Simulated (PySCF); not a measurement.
Atomic calculation, with input and output: Md

- system: Md, configuration 1s2 2s2 2p6 3s2 3p6 3d10 4s2 4p6 4d10 4f14 5s2 5p6 5d10 5f12 6s2 6p6 6d1 7s2, multiplicity 4.
- method: unrestricted M06-2X, cc-pVDZ-X2C, spin-free X2C-1e, Gaussian nucleus (PySCF)

Log (extracts):
```
damping factor = 0
level_shift factor = 0
DIIS = <class 'pyscf.scf.diis.CDIIS'>
diis_start_cycle = 1
diis_space = 10
diis_damp = 0
SCF conv_tol = 1e-09
SCF conv_tol_grad = None
number electrons alpha = 52  beta = 49
XC functionals = M062X
    Y. Zhao and D. G. Truhlar.,  Theor. Chem. Acc. 120, 215 (2008)
    Y. Zhao and D. G. Truhlar.,  Theor. Chem. Acc. 120, 215 (2008)
cycle= 1 E= -35649.2110617354  delta_E= -0.0209  |g|= 0.0673  |ddm|= 0.648
cycle= 2 E= -35649.211387056  delta_E= -0.000325  |g|= 0.0559  |ddm|= 0.127
cycle= 3 E= -35649.2117368269  delta_E= -0.00035  |g|= 0.0157  |ddm|= 0.0397
cycle= 4 E= -35649.2117831333  delta_E= -4.63e-05  |g|= 0.00147  |ddm|= 0.0269
cycle= 5 E= -35649.2117874019  delta_E= -4.27e-06  |g|= 0.000333  |ddm|= 0.0185
cycle= 6 E= -35649.2117879145  delta_E= -5.13e-07  |g|= 6.24e-05  |ddm|= 0.00902
cycle= 7 E= -35649.211787928  delta_E= -1.35e-08  |g|= 1.5e-05  |ddm|= 0.00154
cycle= 8 E= -35649.2117879284  delta_E= -4.07e-10  |g|= 1.18e-06  |ddm|= 0.000264
converged SCF energy = -35649.2117879284  <S^2> = 3.7530623  2S+1 = 4.0015308
```

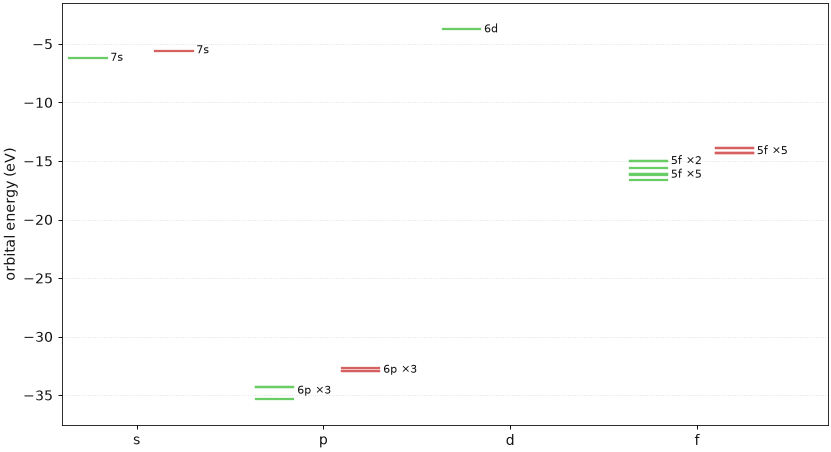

*Orbital energies of the mean field, from the top down to −35.3 eV, by angular momentum, α spin at the left of each column and β at the right; ×n counts the orbitals under one label.*

The highest filled orbital is 6d α at −3.74 eV, the lowest empty one f β at −3.02 eV.

Input file:
```python
from pyscf import gto, scf, dft, mp, cc
import basis_set_exchange as bse
mol = gto.M(atom="Md 0 0 0", charge=0, spin=3, symmetry="D2h",
            basis=gto.basis.parse(bse.get_basis("cc-pVDZ-X2C", elements=["Md"], fmt="nwchem")),
            nucmod="G")
mf = dft.UKS(mol, xc="M062X").sfx2c1e()
mf.irrep_nelec = {'Ag': (14, 13), 'B1g': (3, 3), 'B2g': (3, 3), 'B3g': (3, 3), 'Au': (2, 2), 'B1u': (9, 7), 'B2u': (9, 9), 'B3u': (9, 9)}
mf.kernel()
```

The script is an equivalent of what the driver set up; the driver started from orbitals of its own, so the log can be shorter than this script's would be, and it computed the properties (radii, ⟨L²⟩, response) afterwards. It held the occupations shell by shell, which the script's counts by irreducible representation don't always enforce.

Results in brief:

```
      quantity                      value
       outcome                  converged
  total energy        −35649.2118 hartree
          ⟨S²⟩                      3.753
          ⟨L²⟩                      30.02
SCF iterations                          8
      hardware  1 CPU thread, shared host
      CPU time     16 s (integrals apart)
```

Remarks:

This is not the ground configuration of the species. ⟨L²⟩ departs from that of the intended term, so the determinant mixes terms.
